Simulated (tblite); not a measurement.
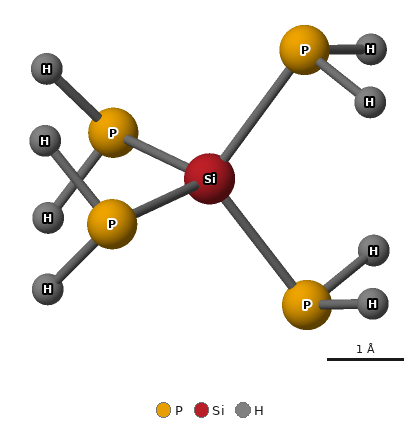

Figure 1. The starting structure (ball-and-stick view, seen at a tilt).

# Geometry relaxation of SiP₄H₈

The run: geometry relaxation of SiP₄H₈. Method and program: GFN2-xTB geometry optimisation, gas phase (tblite 0.8.0).

### Input
```
{"job": {"xc": "GFN2-xTB", "basis": "xTB", "kind": "relax"}, "charge": 0, "multiplicity": 1}
P     -1.078000     1.449000    -1.247900
Si    -0.005400     0.004300    -0.011500
P     -1.026300    -1.943900    -0.055900
P      0.074000     0.741400     2.061900
P      2.044400    -0.247900    -0.763800
H     -0.415500     2.615200    -0.817200
H     -2.204100     1.632400    -0.403700
H     -0.013900    -2.710400     0.551400
H     -0.691500    -2.300200    -1.383700
H      0.496900     2.051200     1.793800
H     -1.296200     1.064000     2.202300
H      2.394500    -1.388600    -0.009900
H      1.716800    -0.965900    -1.933500
```

The first line tells a small driver script what to run in tblite; the rest is the geometry in Å.

Launch command:
```bash
OMP_NUM_THREADS=1 python <driver script> task.json out
```

### Output
```
step      E/eV     max force
  0    -430.98796    1.956
  1    -431.16308    1.269
  2    -431.35695    0.490
  3    -431.38250    0.326
  4    -431.39148    0.192
  5    -431.39446    0.135
  6    -431.39853    0.126
  7    -431.40114    0.112
  8    -431.40266    0.066
  9    -431.40326    0.047
 10    -431.40384    0.068
 11    -431.40508    0.120
 12    -431.40755    0.186
 13    -431.41180    0.250
 14    -431.41692    0.295
 15    -431.42069    0.219
 16    -431.42229    0.091
 17    -431.42296    0.062
 18    -431.42361    0.087
 19    -431.42457    0.129
 20    -431.42606    0.165
 21    -431.42786    0.149
 22    -431.42909    0.086
 23    -431.42950    0.035
 24    -431.42950    0.035
 25    -431.42959    0.029
 26    -431.42981    0.031
 27    -431.42988    0.032
 28    -431.43002    0.037
 29    -431.43006    0.026
 30    -431.43009    0.012
 31    -431.43010    0.007
 32    -431.43010    0.007
 33    -431.43011    0.008
 34    -431.43011    0.007
 35    -431.43012    0.006
 36    -431.43012    0.005
 37    -431.43012    0.005
 38    -431.43013    0.005
 39    -431.43013    0.005
 40    -431.43013    0.003
```

### Trajectory as extended XYZ (Å, eV, eV/Å), 8 of the 12 frames kept, from step=0 to step=40
```
13
Properties=species:S:1:pos:R:3:forces:R:3 step=0 energy=-430.98796
P    -1.0780    1.4490   -1.2479   -1.0960   1.2860  -0.9850
Si   -0.0054    0.0043   -0.0115    0.1270  -0.1520   0.2390
P    -1.0263   -1.9439   -0.0559   -0.7830  -1.4180  -0.1390
P     0.0740    0.7414    2.0619   -0.0700   0.4100   1.5540
P     2.0444   -0.2479   -0.7638    1.5220  -0.2480  -0.6060
H    -0.4155    2.6152   -0.8172   -0.2220  -0.4870   0.0400
H    -2.2041    1.6324   -0.4037    0.6470  -0.0940  -0.2430
H    -0.0139   -2.7104    0.5514   -0.1910   0.3630  -0.3400
H    -0.6915   -2.3002   -1.3837    0.0610   0.1990   0.6020
H     0.4969    2.0512    1.7938   -0.2740  -0.3520  -0.0970
H    -1.2962    1.0640    2.2023    0.5920  -0.0310  -0.2470
H     2.3945   -1.3886   -0.0099   -0.3280   0.3600  -0.3220
H     1.7168   -0.9659   -1.9335    0.0160   0.1630   0.5430
13
Properties=species:S:1:pos:R:3:forces:R:3 step=7 energy=-431.40114
P    -1.1266    1.4931   -1.3352   -0.0370   0.0370   0.0600
Si   -0.0025    0.0028   -0.0047    0.0210  -0.0270   0.0410
P    -1.1068   -2.0105   -0.0448    0.0560   0.0060  -0.0400
P     0.0955    0.7370    2.1693   -0.0530   0.0110  -0.0400
P     2.1412   -0.2214   -0.7939   -0.0340  -0.0590  -0.0080
H    -0.4425    2.5812   -0.8070   -0.0180  -0.0580  -0.0550
H    -2.1577    1.6377   -0.4126    0.0590  -0.0290  -0.0910
H    -0.0276   -2.6860    0.5115   -0.0710   0.0340  -0.0020
H    -0.6757   -2.2938   -1.3361   -0.0580   0.0240   0.0760
H     0.4612    2.0208    1.7882    0.0130  -0.0530   0.0230
H    -1.2529    1.0753    2.1814    0.0820  -0.0430   0.0210
H     2.3675   -1.3695   -0.0436    0.0010   0.0890  -0.0270
H     1.7226   -0.9662   -1.8901    0.0390   0.0670   0.0420
13
Properties=species:S:1:pos:R:3:forces:R:3 step=10 energy=-431.40384
P    -1.1254    1.4888   -1.3351    0.0170  -0.0320  -0.0570
Si   -0.0014    0.0015   -0.0023   -0.0010   0.0000  -0.0040
P    -1.1077   -2.0045   -0.0442   -0.0500   0.0140   0.0290
P     0.0961    0.7318    2.1665    0.0370  -0.0300   0.0250
P     2.1376   -0.2179   -0.7926    0.0200   0.0580   0.0040
H    -0.4457    2.5758   -0.8113    0.0300   0.0080  -0.0270
H    -2.1527    1.6367   -0.4195   -0.0420  -0.0230  -0.0030
H    -0.0345   -2.6829    0.5091   -0.0140  -0.0030   0.0430
H    -0.6795   -2.2926   -1.3287   -0.0310   0.0120  -0.0340
H     0.4601    2.0145    1.7907    0.0410  -0.0080   0.0070
H    -1.2453    1.0731    2.1829   -0.0290  -0.0310   0.0210
H     2.3672   -1.3621   -0.0475    0.0220   0.0120   0.0350
H     1.7270   -0.9616   -1.8858    0.0010   0.0240  -0.0380
13
Properties=species:S:1:pos:R:3:forces:R:3 step=18 energy=-431.42361
P    -1.1050    1.4244   -1.3915   -0.0430   0.0630  -0.0420
Si    0.0000    0.0010    0.0004    0.0220  -0.0440   0.0490
P    -1.1764   -1.9568   -0.0114    0.0180  -0.0070  -0.0090
P     0.1370    0.6602    2.1859   -0.0070   0.0080  -0.0370
P     2.1426   -0.1312   -0.7825    0.0030  -0.0180   0.0090
H    -0.4346    2.5329   -0.9011   -0.0260   0.0170  -0.0200
H    -2.1577    1.5899   -0.5062   -0.0010   0.0210  -0.0220
H    -0.1271   -2.6626    0.5543   -0.0260  -0.0330  -0.0120
H    -0.7716   -2.2631   -1.3004   -0.0190  -0.0390   0.0120
H     0.5157    1.9445    1.8307   -0.0060   0.0150   0.0520
H    -1.2057    1.0006    2.2332    0.0220   0.0140   0.0300
H     2.4062   -1.2675   -0.0354    0.0450  -0.0010  -0.0240
H     1.7722   -0.8719   -1.8938    0.0190   0.0040   0.0120
13
Properties=species:S:1:pos:R:3:forces:R:3 step=21 energy=-431.42786
P    -1.1067    1.4193   -1.4109   -0.0020  -0.0100  -0.1100
Si   -0.0048    0.0052   -0.0055    0.0690  -0.1130   0.0690
P    -1.1927   -1.9537   -0.0047   -0.0200   0.0690   0.0320
P     0.1478    0.6455    2.1853    0.0330  -0.0240  -0.0100
P     2.1487   -0.1147   -0.7756   -0.0230   0.0660   0.0220
H    -0.4442    2.5334   -0.9319    0.0090   0.0600   0.0100
H    -2.1619    1.5903   -0.5365   -0.0630   0.0290   0.0370
H    -0.1592   -2.6789    0.5624    0.0130  -0.0140  -0.0090
H    -0.8020   -2.2746   -1.2913    0.0120  -0.0430  -0.0390
H     0.5274    1.9374    1.8645    0.0010   0.0200   0.0120
H    -1.1893    0.9902    2.2592   -0.0380   0.0200   0.0180
H     2.4415   -1.2501   -0.0415    0.0010  -0.0260   0.0050
H     1.7910   -0.8488   -1.8912    0.0080  -0.0340  -0.0360
13
Properties=species:S:1:pos:R:3:forces:R:3 step=29 energy=-431.43006
P    -1.1044    1.4113   -1.4218    0.0010  -0.0010  -0.0020
Si    0.0010   -0.0018   -0.0014   -0.0090   0.0200   0.0140
P    -1.2041   -1.9458   -0.0003    0.0020  -0.0040  -0.0010
P     0.1553    0.6361    2.1914    0.0000  -0.0030  -0.0060
P     2.1515   -0.1001   -0.7739    0.0030  -0.0010  -0.0020
H    -0.4501    2.5380   -0.9525   -0.0040   0.0010   0.0000
H    -2.1696    1.5932   -0.5556    0.0020   0.0030   0.0000
H    -0.1783   -2.6845    0.5648    0.0000  -0.0060   0.0030
H    -0.8209   -2.2860   -1.2867   -0.0030  -0.0050  -0.0050
H     0.5355    1.9312    1.8810   -0.0040  -0.0020   0.0010
H    -1.1828    0.9834    2.2762    0.0030   0.0030   0.0020
H     2.4557   -1.2372   -0.0446    0.0040  -0.0030   0.0000
H     1.8069   -0.8372   -1.8943    0.0050  -0.0030  -0.0050
13
Properties=species:S:1:pos:R:3:forces:R:3 step=32 energy=-431.43010
P    -1.1042    1.4111   -1.4216   -0.0020   0.0020  -0.0040
Si    0.0006   -0.0005   -0.0001    0.0010  -0.0030  -0.0060
P    -1.2039   -1.9461   -0.0005    0.0030   0.0020   0.0000
P     0.1552    0.6360    2.1916    0.0010   0.0000   0.0050
P     2.1517   -0.1003   -0.7743   -0.0040  -0.0010   0.0020
H    -0.4507    2.5384   -0.9527   -0.0020   0.0030   0.0000
H    -2.1696    1.5938   -0.5559    0.0000   0.0020   0.0000
H    -0.1783   -2.6850    0.5649    0.0000  -0.0040   0.0010
H    -0.8213   -2.2869   -1.2871   -0.0010  -0.0020  -0.0010
H     0.5352    1.9310    1.8811   -0.0010   0.0010   0.0020
H    -1.1826    0.9838    2.2766    0.0000   0.0020   0.0030
H     2.4557   -1.2374   -0.0447    0.0030  -0.0020  -0.0010
H     1.8078   -0.8376   -1.8949    0.0030  -0.0010  -0.0010
13
Properties=species:S:1:pos:R:3:forces:R:3 step=40 energy=-431.43013
P    -1.1047    1.4123   -1.4222    0.0010  -0.0020   0.0000
Si    0.0003   -0.0005   -0.0008   -0.0010   0.0020  -0.0020
P    -1.2033   -1.9467   -0.0005   -0.0010   0.0010   0.0010
P     0.1551    0.6362    2.1918    0.0010  -0.0010   0.0000
P     2.1517   -0.1009   -0.7742    0.0000   0.0010   0.0010
H    -0.4519    2.5400   -0.9534    0.0000   0.0010   0.0000
H    -2.1699    1.5951   -0.5564   -0.0010   0.0000   0.0000
H    -0.1784   -2.6867    0.5650    0.0010   0.0000   0.0000
H    -0.8217   -2.2882   -1.2872    0.0000  -0.0010   0.0000
H     0.5348    1.9315    1.8824    0.0010   0.0000   0.0000
H    -1.1824    0.9848    2.2784    0.0000   0.0000   0.0000
H     2.4567   -1.2381   -0.0452    0.0000  -0.0010   0.0010
H     1.8094   -0.8382   -1.8954    0.0000   0.0000   0.0000
```

### Summary

| quantity | value |
| --- | --- |
| outcome | converged |
| total energy | −431.4301 eV |
| hardware | 1 CPU thread, shared host |
| peak memory | 0.18 GiB |

Run time: the GFN2-xTB geometry optimisation behind this (13 atoms in its input) needed 0.25 s on one thread of Intel Xeon 6975P-C. The machine was shared, so the time is rough.
